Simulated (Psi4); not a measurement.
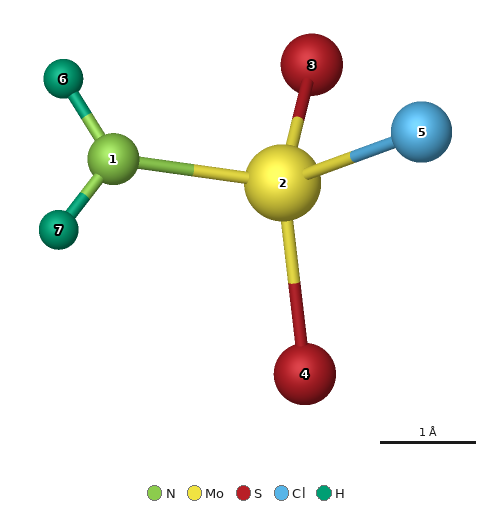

**Figure 1.** The structure (ball-and-stick view, seen at a tilt; atoms are numbered from 1 in the order of the input). Sticks mark near contacts. Bond lengths as drawn: Cl–Mo 2.25 Å, H–N 1.01 Å, Mo–N 1.90 Å and Mo–S 2.09 Å.

Single-point calculation, with input and output: MoNH₂S₂Cl

System: MoNH₂S₂Cl, SMILES [NH2][Mo](=[S])(=[S])[Cl].
Method: B3LYP/def2-TZVPP, RKS, dispersion D4, core potentials def2 (Psi4 1.11).

The geometry was optimised with PBE0/def2-TZVP.

Input (clh2mons2.py):
```python
import psi4

psi4.set_memory(3300000000)
psi4.set_num_threads(2)
psi4.set_output_file('clh2mons2.out', False)

m = psi4.geometry("""
N     -1.25727825     1.86002341    -0.35222038
Mo     0.71102457    -1.08112932     0.23340196
S      4.39660468    -0.37501615    -1.02601924
S     -0.91028296    -4.07604287    -1.78312289
Cl     0.77381261    -2.00882800     4.38890782
H     -0.50885789     3.61175795    -0.47536250
H     -3.08809028     1.81750835    -0.88959235
units bohr
symmetry c1
""")

psi4.set_options({
    'basis': 'def2-TZVPP',
    'reference': 'rks',
    'scf_type': 'df',
    'dft_radial_points': 99,
    'dft_spherical_points': 590,
})

e_tot = psi4.energy('b3lyp-d4')
print('E =', round(e_tot, 9))
```

Command:
```bash
python clh2mons2.py
```

Output:
```
Psi4 1.11 release

   => Loading Basis Set <=

    Name: DEF2-TZVPP
    Role: ORBITAL
    Keyword: BASIS

    !!!  WARNING: ECP capability is in beta. Please check occupations closely.  !!!

   => B3LYP-D4(BJ,EEQ)ATM: Empirical Dispersion <=

        a1 =       0.408680
        a2 =       4.538071
       alp =      16.000000
        s6 =       1.000000
        s8 =       2.029294
        s9 =       1.000000
        ga =       3.000000
        gc =       2.000000
        wf =       6.000000

         ---------------------------------------------------------
                                   SCF
                              RKS Reference
                        2 Threads,   3147 MiB Core
         ---------------------------------------------------------

  ==> Geometry <==

    Molecular point group: c1
    Full point group: C1

    Geometry (in Bohr), charge = 0, multiplicity = 1:

       Center              X                  Y                   Z               Mass
    ------------   -----------------  -----------------  -----------------  -----------------
         N           -2.135445345419     3.207939547440    -0.729055431437    14.003074004430
         MO          -0.167142525419     0.266786817440    -0.143433091437    97.905404820000
         S            3.518437584581     0.972899987440    -1.402854291437    31.972071174400
         S           -1.788450055419    -2.728126732560    -2.159957941437    31.972071174400
         CL          -0.104354485419    -0.660911862560     4.012072768563    34.968852682000
         H           -1.387024985419     4.959674087440    -0.852197551437     1.007825032230
         H           -3.966257375419     3.165424487440    -1.266427401437     1.007825032230

  Running in c1 symmetry.

  Rotational constants: A =      0.05731  B =      0.05209  C =      0.04090 [cm^-1]
  Rotational constants: A =   1718.08745  B =   1561.66229  C =   1226.03106 [MHz]
  Nuclear repulsion =  398.726949638569408

  Charge       = 0
  Multiplicity = 1
  Electrons    = 72
  Nalpha       = 36
  Nbeta        = 36

  ==> Algorithm <==

  SCF Algorithm Type is DF.
  DIIS enabled.
  MOM disabled.
  Fractional occupation disabled.
  Guess Type is SAD.
  Energy threshold   = 1.00e-06
  Density threshold  = 1.00e-06
  Integral threshold = 1.00e-12

  ==> Primary Basis <==

  Basis Set: DEF2-TZVPP
    Blend: DEF2-TZVPP
    Number of shells: 81
    Number of basis functions: 241
    Number of Cartesian functions: 281
    Spherical Harmonics?: true
    Max angular momentum: 4

  Core potential: DEF2-TZVPP
    Number of shells: 4
    Number of ECP primitives: 14
    Number of ECP core electrons: 28
    Max angular momentum: 3

  ==> DFT Potential <==

   => LibXC <=

    Version 7.1.2

   => Composite Functional: B3LYP-D4BJEEQATM <=

    B3LYP-d4bjeeqatm Hyb-GGA Exchange-Correlation Functional

    Deriv               =              1
    GGA                 =           TRUE
    Meta                =          FALSE

    Exchange Hybrid     =           TRUE
    MP2 Hybrid          =          FALSE

   => Exchange Functionals <=

    0.0800   Slater exchange
    0.7200         Becke 88

   => Exact (HF) Exchange <=

    0.2000               HF

   => Correlation Functionals <=

    0.1900   Vosko, Wilk & Nusair (VWN5_RPA)
    0.8100   Lee, Yang & Parr

   => LibXC Density Thresholds  <==

    XC_HYB_GGA_XC_B3LYP:  1.00E-15

   => Molecular Quadrature <=

    Radial Scheme          =       TREUTLER
    Pruning Scheme         =           NONE
    Nuclear Scheme         =       TREUTLER

    Blocking Scheme        =         OCTREE
    BS radius alpha        =              1
    Pruning alpha          =              1
    Radial Points          =             99
    Spherical Points       =            590
    Total Points           =         389221
    Total Blocks           =           2915
    Max Points             =            256
    Max Functions          =            211
    Weights Tolerance      =       1.00E-15

   => Loading Basis Set <=

    Name: (DEF2-TZVPP AUX)
    Role: JKFIT
    Keyword: DF_BASIS_SCF

  ==> Integral Setup <==

  DFHelper Memory: AOs need 0.321 GiB; user supplied 0.580 GiB.
  SCF_SUBTYPE=INCORE selected. In-core MEM_DF algorithm will be used.
  Using in-core AOs.

  ==> MemDFJK: Density-Fitted J/K Matrices <==

    J tasked:                   Yes
    K tasked:                   Yes
    wK tasked:                   No
    Memory [MiB]:               594
    Algorithm:                 Core
    Schwarz Cutoff:           1E-12
    Mask sparsity (%):       8.0818
    Fitting Condition:        1E-10

   => Auxiliary Basis Set <=

  Basis Set: (DEF2-TZVPP AUX)
    Blend: DEF2-UNIVERSAL-JKFIT
    Number of shells: 200
    Number of basis functions: 752
    Number of Cartesian functions: 982
    Spherical Harmonics?: true
    Max angular momentum: 6

  Cached 100.0% of DFT collocation blocks in 1.725 [GiB].

  Minimum eigenvalue in the overlap matrix is 7.7034381989E-04.
  Reciprocal condition number of the overlap matrix is 1.1523785891E-04.
    Using symmetric orthogonalization.

  ==> Pre-Iterations <==

  SCF Guess: Superposition of Atomic Densities via on-the-fly atomic UHF (no occupation information).

   -------------------------
    Irrep   Nso     Nmo
   -------------------------
     A        241     241
   -------------------------
    Total     241     241
   -------------------------

  ==> Iterations <==

                           Total Energy        Delta E     RMS |[F,P]|

   @DF-RKS iter SAD: -1380.44571079945922   -1.38045e+03   0.00000e+00
   @DF-RKS iter   1: -1380.18528457886191    2.60426e-01   6.24902e-03 DIIS/ADIIS
   @DF-RKS iter   2: -1372.10545112479144    8.07983e+00   1.80615e-02 DIIS/ADIIS
   @DF-RKS iter   3: -1380.88876026817115   -8.78331e+00   2.86690e-03 DIIS/ADIIS
   @DF-RKS iter   4: -1380.72867413174185    1.60086e-01   3.71680e-03 DIIS/ADIIS
   @DF-RKS iter   5: -1381.07415133782183   -3.45477e-01   7.48904e-04 DIIS/ADIIS
   @DF-RKS iter   6: -1381.08796617950793   -1.38148e-02   2.55005e-04 DIIS/ADIIS
   @DF-RKS iter   7: -1381.08920734815752   -1.24117e-03   1.14463e-04 DIIS/ADIIS
   @DF-RKS iter   8: -1381.08950698115723   -2.99633e-04   5.98195e-05 DIIS
   @DF-RKS iter   9: -1381.08963570522360   -1.28724e-04   8.31912e-06 DIIS
   @DF-RKS iter  10: -1381.08963748258293   -1.77736e-06   4.12870e-06 DIIS
   @DF-RKS iter  11: -1381.08963788185611   -3.99273e-07   1.59351e-06 DIIS
   @DF-RKS iter  12: -1381.08963795652585   -7.46697e-08   3.12497e-07 DIIS
  Energy and wave function converged.

  ==> Post-Iterations <==

   Electrons on quadrature grid:
      Ntotal   =   71.9999989672 ; deviation = -1.033e-06

    Orbital Energies [Eh]
    ---------------------

    Doubly Occupied:

       1A   -101.523486     2A    -88.862982     3A    -88.862624
       4A    -14.357766     5A     -9.456839     6A     -7.941699
       7A     -7.941347     8A     -7.214587     9A     -7.211689
      10A     -7.211301    11A     -5.901657    12A     -5.901290
      13A     -5.900838    14A     -5.900487    15A     -5.899358
      16A     -5.899019    17A     -2.664508    18A     -1.665525
      19A     -1.662945    20A     -1.662835    21A     -0.879831
      22A     -0.814496    23A     -0.692168    24A     -0.680995
      25A     -0.542595    26A     -0.461417    27A     -0.402431
      28A     -0.376416    29A     -0.375081    30A     -0.357773
      31A     -0.347203    32A     -0.332221    33A     -0.311784
      34A     -0.304828    35A     -0.285912    36A     -0.262998

    Virtual:

      37A     -0.126735    38A     -0.114912    39A     -0.080390
      40A     -0.075003    41A     -0.060617    42A     -0.009332
      43A      0.035295    44A      0.035907    45A      0.045856
      46A      0.096585    47A      0.099689    48A      0.177381
      49A      0.185990    50A      0.193397    51A      0.214337
      52A      0.221996    53A      0.224431    54A      0.234865
      55A      0.265199    56A      0.267730    57A      0.287624
      58A      0.292465    59A      0.295906    60A      0.296123
      61A      0.299453    62A      0.299654    63A      0.323278
      64A      0.364506    65A      0.366957    66A      0.374585
      67A      0.379431    68A      0.386289    69A      0.395830
      70A      0.409989    71A      0.419735    72A      0.441145
      73A      0.442105    74A      0.458084    75A      0.468113
      76A      0.474700    77A      0.477108    78A      0.512830
      79A      0.531653    80A      0.541115    81A      0.591762
      82A      0.596993    83A      0.631622    84A      0.678015
      85A      0.690383    86A      0.701224    87A      0.812001
      88A      0.849702    89A      0.864332    90A      0.897474
      91A      0.901744    92A      0.937425    93A      0.965725
      94A      0.977495    95A      0.993225    96A      0.999219
      97A      1.010744    98A      1.018694    99A      1.048503
     100A      1.142512   101A      1.146260   102A      1.172874
     103A      1.215775   104A      1.240378   105A      1.264315
     106A      1.273584   107A      1.318592   108A      1.344406
     109A      1.405232   110A      1.442325   111A      1.453465
     112A      1.459249   113A      1.469443   114A      1.481932
     115A      1.485820   116A      1.501493   117A      1.515361
     118A      1.522590   119A      1.530282   120A      1.568910
     121A      1.607802   122A      1.625199   123A      1.644700
     124A      1.645056   125A      1.646886   126A      1.654573
     127A      1.659688   128A      1.672480   129A      1.675859
     130A      1.699942   131A      1.729733   132A      1.732682
     133A      1.752317   134A      1.792013   135A      1.795104
     136A      1.804854   137A      1.821623   138A      1.830639
     139A      1.843666   140A      1.859873   141A      1.873489
     142A      1.900154   143A      1.933044   144A      1.934384
     145A      1.956295   146A      2.032086   147A      2.041661
     148A      2.073530   149A      2.077908   150A      2.117875
     151A      2.121212   152A      2.136122   153A      2.144442
     154A      2.158357   155A      2.176945   156A      2.239847
     157A      2.243469   158A      2.279058   159A      2.292406
     160A      2.330943   161A      2.368659   162A      2.455190
     163A      2.509079   164A      2.551837   165A      2.567423
     166A      2.579818   167A      2.658323   168A      2.740999
     169A      2.742561   170A      2.798071   171A      2.839948
     172A      2.862870   173A      2.885008   174A      2.910485
     175A      2.937125   176A      2.955426   177A      3.040832
     178A      3.063633   179A      3.143492   180A      3.160015
     181A      3.188352   182A      3.220812   183A      3.259469
     184A      3.298865   185A      3.496459   186A      3.512458
     187A      3.579558   188A      3.587864   189A      3.663577
     190A      3.726247   191A      3.841109   192A      3.908942
     193A      3.921990   194A      4.019664   195A      4.154144
     196A      4.226532   197A      4.386938   198A      4.430068
     199A      4.535321   200A      4.667971   201A      4.744389
     202A      4.819468   203A      4.998641   204A      5.426510
     205A      5.462761   206A      5.564403   207A      5.626825
     208A      5.652658   209A      5.970617   210A      6.420107
     211A      6.420805   212A      6.665882   213A      6.686316
     214A      6.697903   215A      6.712375   216A      6.767751
     217A      6.787257   218A      6.816975   219A      6.830805
     220A      6.884383   221A      6.911316   222A      8.047092
     223A      8.051299   224A      8.149990   225A      8.154587
     226A      8.177167   227A      8.840030   228A      8.862247
     229A      8.862773   230A      8.885051   231A      9.226487
     232A      9.253062   233A     10.707435   234A     10.709817
     235A     11.007725   236A     18.632714   237A     18.676889
     238A     24.541797   239A     25.179894   240A     32.415382
     241A     84.226928

    Final Occupation by Irrep:
              A
    DOCC [    36 ]
    NA   [    36 ]
    NB   [    36 ]

  @DF-RKS Final Energy: -1381.08963795652585

   => Energetics <=

    Nuclear Repulsion Energy =            398.7269496385694083
    One-Electron Energy =               -2722.8169068337356293
    Two-Electron Energy =                1019.8493121323409696
    DFT Exchange-Correlation Energy =     -76.8300035094495826
    Empirical Dispersion Energy =          -0.0189893842510007
    VV10 Nonlocal Energy =                  0.0000000000000000
    Total Energy =                      -1381.0896379565260759

Computation Completed

Properties will be evaluated at   0.000000,   0.000000,   0.000000 [a0]

Properties computed using the SCF density matrix

 Multipole Moments:

 ------------------------------------------------------------------------------------
     Multipole            Electronic (a.u.)      Nuclear  (a.u.)        Total (a.u.)
 ------------------------------------------------------------------------------------

 L = 1.  Multiply by 2.5417464519 to convert [e a0] to [Debye]
 Dipole X            :         -3.9774273            3.2643791           -0.7130482
 Dipole Y            :          6.0846684           -5.0034387            1.0812296
 Dipole Z            :         -2.2738469            1.9701651           -0.3036818
 Magnitude           :                                                    1.3303074

 ------------------------------------------------------------------------------------

	total time  =         99 seconds =       1.65 minutes
```

Standard output:
```
E = -1381.089637957
```

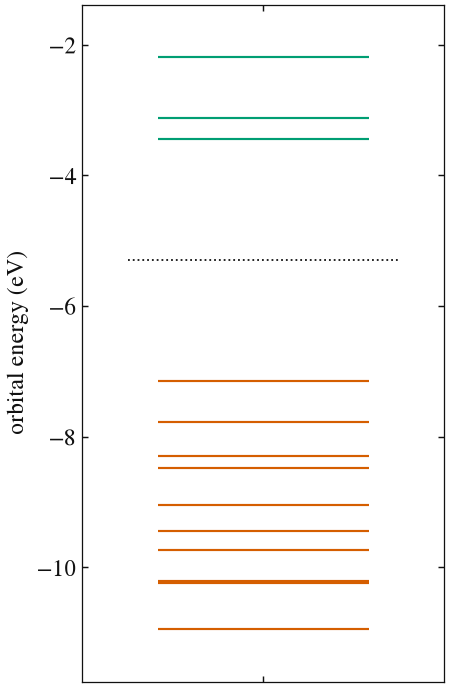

**Figure 2.** Orbital energies near the frontier; the dotted line parts filled from empty levels, and levels within 0.02 eV of each other stand side by side. Highest filled −7.16 eV, lowest empty −3.45 eV, 3.71 eV apart.

Summary:

```csv
quantity,value
outcome,converged
total energy,−1381.089638 hartree
dispersion energy,−0.018989 hartree
basis functions,241
HOMO,−7.16 eV
LUMO,−3.45 eV
dipole moment,3.38 D
hardware,"2 threads of Intel Xeon @ 2.50GHz (Skylake/Cascade Lake), 189 GiB of memory available, shared host"
wall time,1.7 min (CPU time 3.3 min)
peak memory,2.4 GiB
```
